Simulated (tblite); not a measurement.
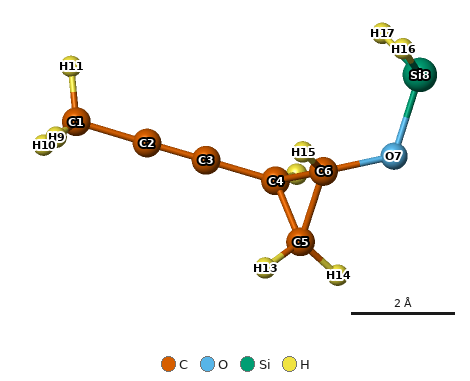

*The starting structure (ball-and-stick view, seen on its broad side; atoms are numbered from 1 in the order of the input).*

C₆H₉OSi (charge −1): geometry relaxation

System: C₆H₉OSi, charge −1.
Method: GFN2-xTB geometry optimisation, gas phase (tblite 0.8.0).

## Input
```
{"job": {"xc": "GFN2-xTB", "basis": "xTB", "kind": "relax"}, "charge": -1, "multiplicity": 1}
C     -2.958500     1.531700     1.038100
C     -1.896400     0.862600     0.305100
C     -0.999100     0.299500    -0.276500
C      0.046100    -0.349600    -1.000000
C      0.173900    -1.852500    -0.866900
C      1.178900    -0.962200    -0.202800
O      2.484800    -0.949400    -0.830200
Si     3.575000     0.222200    -0.341300
H     -3.255900     0.958400     1.924800
H     -3.853700     1.652400     0.407500
H     -2.652400     2.526700     1.366600
H      0.293500     0.072400    -1.953700
H     -0.528600    -2.386700    -0.233800
H      0.493400    -2.401800    -1.756000
H      1.129300    -0.930300     0.889300
H      3.721600     0.160800     1.142300
H      3.041000     1.557900    -0.710100
```

The first line tells a small driver script what to run in tblite; the rest is the geometry in Å.

Run on 1 CPU thread, shared host.

Launched with:
```bash
OMP_NUM_THREADS=1 python <driver script> task.json out
```

## What the program printed
```
step      E/eV     max force
  0    -633.94462    2.926
  1    -634.15555    1.653
  2    -634.09580    4.099
  3    -634.27096    0.841
  4    -634.28894    0.503
  5    -634.31183    0.371
  6    -634.32066    0.280
  7    -634.32673    0.181
  8    -634.33029    0.153
  9    -634.33318    0.160
 10    -634.33520    0.148
 11    -634.33666    0.110
 12    -634.33789    0.107
 13    -634.33936    0.119
 14    -634.34110    0.138
 15    -634.34274    0.139
 16    -634.34419    0.148
 17    -634.34573    0.113
 18    -634.34748    0.107
 19    -634.34926    0.126
 20    -634.35075    0.104
 21    -634.35181    0.075
 22    -634.35257    0.071
 23    -634.35313    0.053
 24    -634.35360    0.060
 25    -634.35408    0.051
 26    -634.35459    0.074
 27    -634.35511    0.081
 28    -634.35561    0.065
 29    -634.35603    0.048
 30    -634.35636    0.049
 31    -634.35660    0.047
 32    -634.35680    0.038
 33    -634.35700    0.036
 34    -634.35720    0.039
 35    -634.35738    0.035
 36    -634.35753    0.033
 37    -634.35766    0.041
 38    -634.35779    0.038
 39    -634.35795    0.031
 40    -634.35812    0.037
 41    -634.35834    0.042
 42    -634.35863    0.053
 43    -634.35896    0.051
 44    -634.35927    0.037
 45    -634.35952    0.041
 46    -634.35973    0.040
 47    -634.35995    0.037
 48    -634.36019    0.039
 49    -634.36049    0.048
 50    -634.36084    0.054
 51    -634.36119    0.048
 52    -634.36145    0.039
 53    -634.36160    0.039
 54    -634.36172    0.034
 55    -634.36187    0.038
 56    -634.36207    0.042
 57    -634.36225    0.040
 58    -634.36238    0.029
 59    -634.36245    0.023
 60    -634.36250    0.021
 61    -634.36254    0.013
 62    -634.36257    0.014
 63    -634.36259    0.012
 64    -634.36261    0.010
 65    -634.36262    0.009
 66    -634.36263    0.010
 67    -634.36265    0.011
 68    -634.36266    0.025
 69    -634.36267    0.035
 70    -634.36269    0.014
 71    -634.36271    0.017
 72    -634.36273    0.023
 73    -634.36277    0.026
 74    -634.36279    0.018
 75    -634.36281    0.011
 76    -634.36283    0.015
 77    -634.36285    0.018
 78    -634.36287    0.016
 79    -634.36289    0.008
 80    -634.36290    0.008
 81    -634.36291    0.009
 82    -634.36292    0.011
 83    -634.36293    0.012
 84    -634.36295    0.010
 85    -634.36297    0.010
 86    -634.36298    0.011
 87    -634.36299    0.008
 88    -634.36300    0.006
 89    -634.36300    0.006
 90    -634.36301    0.007
 91    -634.36301    0.005
 92    -634.36302    0.004
 93    -634.36302    0.003
 94    -634.36302    0.005
 95    -634.36302    0.006
 96    -634.36302    0.004
 97    -634.36303    0.004
 98    -634.36303    0.004
 99    -634.36303    0.006
100    -634.36304    0.010
101    -634.36305    0.011
102    -634.36306    0.009
103    -634.36308    0.010
104    -634.36309    0.009
105    -634.36310    0.010
106    -634.36311    0.008
107    -634.36312    0.009
108    -634.36312    0.011
109    -634.36313    0.010
110    -634.36314    0.010
111    -634.36315    0.010
112    -634.36316    0.010
113    -634.36317    0.007
114    -634.36317    0.006
115    -634.36318    0.005
116    -634.36318    0.007
117    -634.36319    0.008
118    -634.36320    0.007
119    -634.36320    0.005
120    -634.36321    0.003
```

## Trajectory as extended XYZ (Å, eV, eV/Å), 12 frames, from step=0 to step=120
```
17
Properties=species:S:1:pos:R:3:forces:R:3 step=0 energy=-633.94462
C    -2.9585    1.5317    1.0381   -0.3170  -0.0070  -0.0150
C    -1.8964    0.8626    0.3051    0.3230  -0.2100  -0.1170
C    -0.9991    0.2995   -0.2765   -0.4630   0.3030  -0.0250
C     0.0461   -0.3496   -1.0000   -0.3140  -0.1820   0.8710
C     0.1739   -1.8525   -0.8669    0.0830  -0.2610  -0.1420
C     1.1789   -0.9622   -0.2028    1.6840  -0.5740  -1.5570
O     2.4848   -0.9494   -0.8302   -2.3560   0.2530   1.7160
Si    3.5750    0.2222   -0.3413    1.5010  -0.1590  -0.6750
H    -3.2559    0.9584    1.9248    0.1350   0.0040  -0.1330
H    -3.8537    1.6524    0.4075    0.2180  -0.0680   0.0620
H    -2.6524    2.5267    1.3666    0.1130  -0.0110  -0.0180
H     0.2935    0.0724   -1.9537    0.1440   0.2040  -0.2690
H    -0.5286   -2.3867   -0.2338   -0.0550   0.0670  -0.1310
H     0.4934   -2.4018   -1.7560   -0.1170   0.1990   0.3270
H     1.1293   -0.9303    0.8893    0.3010   0.2680  -0.3080
H     3.7216    0.1608    1.1423   -0.4800   0.1480   0.0780
H     3.0410    1.5579   -0.7101   -0.4000   0.0260   0.3360
17
Properties=species:S:1:pos:R:3:forces:R:3 step=10 energy=-634.33520
C    -2.9629    1.5326    1.0372    0.0310  -0.0190  -0.0110
C    -1.8956    0.8584    0.3172   -0.0050   0.0010   0.0040
C    -1.0191    0.3041   -0.2925    0.0630  -0.0190   0.0100
C     0.0364   -0.3539   -0.9801    0.0370   0.0510  -0.0030
C     0.1815   -1.8589   -0.8628    0.0050   0.0070   0.0200
C     1.2235   -0.9734   -0.2322   -0.0660  -0.0850   0.0070
O     2.4426   -0.9436   -0.7689   -0.0250  -0.0160  -0.0090
Si    3.6945    0.1969   -0.3984   -0.0350  -0.0490  -0.0090
H    -3.2425    0.9517    1.9184   -0.0040   0.0080   0.0030
H    -3.8440    1.6460    0.4003    0.0080   0.0000   0.0040
H    -2.6376    2.5234    1.3621    0.0020  -0.0140  -0.0050
H     0.2882    0.0799   -1.9424   -0.0110  -0.0050  -0.0200
H    -0.5320   -2.3851   -0.2385    0.0450   0.0420   0.0240
H     0.4630   -2.3943   -1.7607   -0.0050   0.0310   0.0290
H     1.1614   -0.8876    0.8639    0.0750   0.0470  -0.1190
H     3.6379    0.2019    1.1120   -0.0470  -0.0060   0.0750
H     2.9978    1.5139   -0.6322   -0.0660   0.0260   0.0000
17
Properties=species:S:1:pos:R:3:forces:R:3 step=21 energy=-634.35181
C    -2.9471    1.5234    1.0370    0.0270  -0.0100  -0.0080
C    -1.8782    0.8474    0.3222    0.0540   0.0040  -0.0230
C    -0.9754    0.3285   -0.2805   -0.0250  -0.0360  -0.0210
C     0.0571   -0.3408   -0.9911    0.0270  -0.0060  -0.0010
C     0.1826   -1.8484   -0.8489   -0.0350   0.0330  -0.0390
C     1.2501   -0.9731   -0.2648    0.0270   0.0160   0.0010
O     2.4625   -0.9689   -0.8147    0.0160   0.0500   0.0060
Si    3.6667    0.2032   -0.3661   -0.0330  -0.0470  -0.0480
H    -3.2334    0.9470    1.9193    0.0080   0.0140  -0.0060
H    -3.8246    1.6348    0.3938    0.0210   0.0060   0.0210
H    -2.6178    2.5145    1.3566   -0.0270  -0.0040   0.0130
H     0.2765    0.0773   -1.9684    0.0100  -0.0250  -0.0030
H    -0.5236   -2.3494   -0.1982    0.0220   0.0100   0.0150
H     0.4371   -2.3965   -1.7457   -0.0190  -0.0240   0.0090
H     1.2246   -0.8441    0.8226   -0.0190  -0.0210   0.0520
H     3.5295    0.1753    1.1451   -0.0390  -0.0110   0.0180
H     2.9065    1.4818   -0.6155   -0.0150   0.0520   0.0150
17
Properties=species:S:1:pos:R:3:forces:R:3 step=32 energy=-634.35680
C    -2.9270    1.5238    1.0384    0.0110  -0.0020  -0.0040
C    -1.8501    0.8622    0.3223    0.0000   0.0040  -0.0060
C    -0.9705    0.3274   -0.2997    0.0160   0.0040  -0.0010
C     0.0636   -0.3453   -1.0029    0.0080   0.0050   0.0040
C     0.1814   -1.8504   -0.8484    0.0070  -0.0120   0.0040
C     1.2554   -0.9758   -0.2749   -0.0080   0.0310   0.0010
O     2.4642   -0.9591   -0.8308   -0.0220  -0.0130  -0.0200
Si    3.6412    0.2221   -0.3575    0.0130   0.0140   0.0020
H    -3.2103    0.9397    1.9166    0.0110   0.0050  -0.0060
H    -3.8034    1.6282    0.3929    0.0050   0.0070   0.0150
H    -2.6151    2.5175    1.3668    0.0020  -0.0060   0.0000
H     0.2928    0.0623   -1.9819   -0.0120  -0.0100  -0.0100
H    -0.5143   -2.3308   -0.1722   -0.0140  -0.0300  -0.0180
H     0.4180   -2.4179   -1.7371   -0.0080  -0.0240  -0.0070
H     1.2327   -0.8509    0.8141   -0.0070   0.0020   0.0120
H     3.4619    0.1559    1.1495    0.0060   0.0150   0.0260
H     2.8725    1.5031   -0.5927   -0.0090   0.0090   0.0090
17
Properties=species:S:1:pos:R:3:forces:R:3 step=43 energy=-634.35896
C    -2.9041    1.5304    1.0407    0.0080   0.0010   0.0000
C    -1.8351    0.8751    0.3078   -0.0110  -0.0130   0.0090
C    -0.9669    0.3218   -0.3136   -0.0130  -0.0020  -0.0280
C     0.0579   -0.3614   -1.0195    0.0040   0.0140  -0.0040
C     0.1805   -1.8646   -0.8533    0.0370  -0.0080   0.0260
C     1.2506   -0.9766   -0.2836   -0.0250  -0.0140   0.0150
O     2.4639   -0.9474   -0.8289   -0.0250  -0.0350  -0.0270
Si    3.6218    0.2468   -0.3369    0.0270   0.0130  -0.0090
H    -3.1738    0.9360    1.9160    0.0000   0.0090   0.0060
H    -3.7889    1.6384    0.4080    0.0000   0.0050   0.0030
H    -2.5926    2.5217    1.3755    0.0160   0.0000  -0.0020
H     0.2793    0.0312   -2.0065    0.0020   0.0200   0.0050
H    -0.5176   -2.3456   -0.1782    0.0290  -0.0030  -0.0100
H     0.4156   -2.4386   -1.7396    0.0080   0.0110   0.0170
H     1.2229   -0.8464    0.8059   -0.0360  -0.0010  -0.0250
H     3.4403    0.1706    1.1693   -0.0040  -0.0030   0.0230
H     2.8392    1.5205   -0.5607   -0.0170   0.0080  -0.0020
17
Properties=species:S:1:pos:R:3:forces:R:3 step=54 energy=-634.36172
C    -2.8675    1.5397    1.0483   -0.0050   0.0040   0.0040
C    -1.8284    0.8659    0.2905   -0.0060  -0.0110  -0.0010
C    -0.9815    0.3043   -0.3526   -0.0040  -0.0110   0.0080
C     0.0444   -0.3830   -1.0524   -0.0090  -0.0180  -0.0020
C     0.1896   -1.8832   -0.8647    0.0040   0.0050   0.0040
C     1.2365   -0.9722   -0.2942    0.0210  -0.0170   0.0060
O     2.4586   -0.9349   -0.8169    0.0090   0.0050  -0.0180
Si    3.5899    0.2813   -0.3061   -0.0030  -0.0010  -0.0140
H    -3.1260    0.9493    1.9296   -0.0040   0.0030   0.0070
H    -3.7661    1.6673    0.4395   -0.0020   0.0020  -0.0040
H    -2.5275    2.5234    1.3775    0.0150   0.0040  -0.0050
H     0.2654    0.0035   -2.0419    0.0100  -0.0100   0.0030
H    -0.4972   -2.3737   -0.1856   -0.0220   0.0130  -0.0220
H     0.4442   -2.4637   -1.7412    0.0070   0.0130   0.0090
H     1.1817   -0.8281    0.7913    0.0000   0.0060   0.0180
H     3.4090    0.1841    1.2001   -0.0090  -0.0050   0.0070
H     2.7680    1.5321   -0.5186   -0.0010   0.0170   0.0010
17
Properties=species:S:1:pos:R:3:forces:R:3 step=65 energy=-634.36262
C    -2.8550    1.5424    1.0507   -0.0030   0.0040   0.0030
C    -1.8320    0.8520    0.2858   -0.0040   0.0020  -0.0010
C    -0.9884    0.2912   -0.3624   -0.0010   0.0010   0.0070
C     0.0404   -0.3931   -1.0604    0.0030   0.0000   0.0050
C     0.1937   -1.8905   -0.8675    0.0010  -0.0030  -0.0040
C     1.2326   -0.9729   -0.2933    0.0060   0.0010  -0.0030
O     2.4547   -0.9278   -0.8160    0.0040   0.0050  -0.0010
Si    3.5753    0.2965   -0.3003   -0.0050  -0.0030  -0.0030
H    -3.1136    0.9610    1.9380   -0.0020  -0.0010   0.0010
H    -3.7579    1.6819    0.4507    0.0010  -0.0010  -0.0030
H    -2.4949    2.5220    1.3713    0.0050   0.0040  -0.0030
H     0.2665   -0.0071   -2.0488    0.0000   0.0010   0.0010
H    -0.5030   -2.3813   -0.1993    0.0020  -0.0020   0.0040
H     0.4626   -2.4697   -1.7399   -0.0010  -0.0040  -0.0080
H     1.1747   -0.8222    0.7914   -0.0030  -0.0050   0.0020
H     3.3920    0.1848    1.2054   -0.0020   0.0030   0.0020
H     2.7453    1.5450   -0.5030   -0.0010   0.0000   0.0000
17
Properties=species:S:1:pos:R:3:forces:R:3 step=76 energy=-634.36283
C    -2.8527    1.5467    1.0499    0.0000   0.0020   0.0030
C    -1.8354    0.8473    0.2855   -0.0070   0.0080   0.0110
C    -0.9879    0.2842   -0.3552    0.0010  -0.0030  -0.0120
C     0.0397   -0.3977   -1.0570    0.0030   0.0050   0.0040
C     0.1966   -1.8955   -0.8719    0.0060  -0.0030   0.0020
C     1.2350   -0.9781   -0.2956   -0.0050  -0.0010   0.0040
O     2.4566   -0.9237   -0.8185   -0.0030  -0.0050   0.0020
Si    3.5699    0.3049   -0.2974   -0.0010   0.0000  -0.0010
H    -3.1134    0.9707    1.9401   -0.0020  -0.0020   0.0030
H    -3.7559    1.6902    0.4515    0.0020   0.0000  -0.0040
H    -2.4837    2.5246    1.3654   -0.0030   0.0060   0.0010
H     0.2640   -0.0062   -2.0437    0.0000  -0.0030   0.0000
H    -0.4958   -2.3892   -0.2011    0.0020  -0.0060  -0.0060
H     0.4614   -2.4714   -1.7479    0.0010   0.0000  -0.0040
H     1.1760   -0.8358    0.7905    0.0090   0.0010  -0.0030
H     3.3828    0.1906    1.2076    0.0000   0.0000   0.0030
H     2.7356    1.5505   -0.4993   -0.0030   0.0000  -0.0030
17
Properties=species:S:1:pos:R:3:forces:R:3 step=87 energy=-634.36299
C    -2.8511    1.5524    1.0506    0.0010  -0.0010   0.0000
C    -1.8331    0.8483    0.2913   -0.0020   0.0010   0.0040
C    -0.9896    0.2796   -0.3501    0.0060  -0.0060   0.0000
C     0.0388   -0.4015   -1.0522    0.0030   0.0020   0.0010
C     0.2001   -1.9000   -0.8757    0.0030  -0.0020   0.0010
C     1.2366   -0.9831   -0.2953   -0.0050  -0.0010   0.0010
O     2.4572   -0.9227   -0.8199   -0.0020  -0.0040   0.0030
Si    3.5642    0.3105   -0.2968    0.0010   0.0030  -0.0020
H    -3.1166    0.9808    1.9421    0.0020  -0.0040   0.0020
H    -3.7518    1.6949    0.4481    0.0010   0.0040  -0.0030
H    -2.4815    2.5310    1.3636   -0.0030   0.0020  -0.0020
H     0.2623   -0.0073   -2.0382    0.0000   0.0030   0.0030
H    -0.4892   -2.4023   -0.2081    0.0000   0.0020  -0.0040
H     0.4668   -2.4682   -1.7564   -0.0020  -0.0020   0.0010
H     1.1808   -0.8475    0.7918   -0.0030   0.0030  -0.0050
H     3.3753    0.1954    1.2082    0.0000  -0.0010   0.0010
H     2.7239    1.5518   -0.5004   -0.0020   0.0010  -0.0020
17
Properties=species:S:1:pos:R:3:forces:R:3 step=98 energy=-634.36303
C    -2.8501    1.5535    1.0506   -0.0010  -0.0020   0.0010
C    -1.8308    0.8486    0.2937    0.0020  -0.0010  -0.0010
C    -0.9884    0.2775   -0.3471   -0.0010   0.0030   0.0010
C     0.0396   -0.4022   -1.0508    0.0000   0.0000   0.0000
C     0.2008   -1.9012   -0.8771   -0.0020   0.0020   0.0000
C     1.2367   -0.9852   -0.2945    0.0010   0.0010  -0.0010
O     2.4577   -0.9245   -0.8182    0.0010   0.0000   0.0010
Si    3.5619    0.3126   -0.2976   -0.0010   0.0000  -0.0020
H    -3.1170    0.9826    1.9421    0.0010  -0.0020   0.0020
H    -3.7496    1.6951    0.4460    0.0010   0.0030   0.0000
H    -2.4815    2.5328    1.3630   -0.0010  -0.0010  -0.0030
H     0.2626   -0.0046   -2.0355    0.0030  -0.0030   0.0000
H    -0.4894   -2.4045   -0.2113   -0.0010   0.0010   0.0000
H     0.4679   -2.4681   -1.7585    0.0000   0.0020   0.0010
H     1.1799   -0.8494    0.7924   -0.0010  -0.0040   0.0000
H     3.3742    0.1973    1.2074    0.0000   0.0030   0.0010
H     2.7183    1.5518   -0.5022   -0.0020  -0.0020   0.0000
17
Properties=species:S:1:pos:R:3:forces:R:3 step=109 energy=-634.36313
C    -2.8452    1.5543    1.0510   -0.0020  -0.0020   0.0010
C    -1.8238    0.8477    0.2986    0.0010   0.0060  -0.0080
C    -0.9819    0.2790   -0.3449   -0.0050   0.0030   0.0040
C     0.0458   -0.4016   -1.0481   -0.0010   0.0000   0.0010
C     0.1993   -1.9021   -0.8815   -0.0020   0.0010   0.0000
C     1.2371   -0.9936   -0.2904    0.0040   0.0000  -0.0010
O     2.4601   -0.9334   -0.8093    0.0040  -0.0010   0.0020
Si    3.5515    0.3206   -0.3006   -0.0010   0.0000  -0.0020
H    -3.1149    0.9854    1.9430    0.0010   0.0010   0.0010
H    -3.7426    1.6945    0.4427    0.0000   0.0010   0.0030
H    -2.4780    2.5347    1.3619    0.0000  -0.0060  -0.0010
H     0.2750   -0.0003   -2.0298    0.0030   0.0010   0.0000
H    -0.4960   -2.4041   -0.2202   -0.0010  -0.0050   0.0010
H     0.4662   -2.4662   -1.7646    0.0010   0.0000   0.0000
H     1.1767   -0.8644    0.7971    0.0000   0.0010   0.0030
H     3.3736    0.2144    1.2060   -0.0020  -0.0020   0.0000
H     2.6903    1.5472   -0.5083    0.0000   0.0000  -0.0020
17
Properties=species:S:1:pos:R:3:forces:R:3 step=120 energy=-634.36321
C    -2.8434    1.5553    1.0505    0.0000   0.0000   0.0000
C    -1.8220    0.8509    0.2960   -0.0010   0.0010   0.0010
C    -0.9773    0.2808   -0.3425   -0.0010   0.0010   0.0000
C     0.0512   -0.4003   -1.0439   -0.0010   0.0010   0.0000
C     0.1985   -1.9021   -0.8841    0.0010  -0.0010  -0.0010
C     1.2377   -1.0003   -0.2852    0.0010  -0.0010   0.0000
O     2.4622   -0.9421   -0.8008    0.0000  -0.0010  -0.0010
Si    3.5441    0.3249   -0.3044    0.0000   0.0010   0.0000
H    -3.1108    0.9846    1.9422    0.0000   0.0020  -0.0010
H    -3.7420    1.6958    0.4441    0.0010   0.0000   0.0020
H    -2.4762    2.5352    1.3623   -0.0010  -0.0010   0.0000
H     0.2869    0.0050   -2.0224    0.0000   0.0000  -0.0020
H    -0.5004   -2.4060   -0.2280   -0.0010   0.0010   0.0000
H     0.4670   -2.4623   -1.7691    0.0010  -0.0020  -0.0010
H     1.1751   -0.8758    0.8029   -0.0010   0.0000   0.0010
H     3.3717    0.2265    1.2032   -0.0020   0.0010   0.0020
H     2.6708    1.5421   -0.5180    0.0020  -0.0010  -0.0010
```

## Summary

| quantity | value |
| --- | --- |
| outcome | converged |
| total energy | −634.3632 eV |
| wall time | 0.63 s |
| peak memory | 0.18 GiB |

Hardware: one thread of Arm Neoverse V2. The machine was shared with other jobs.
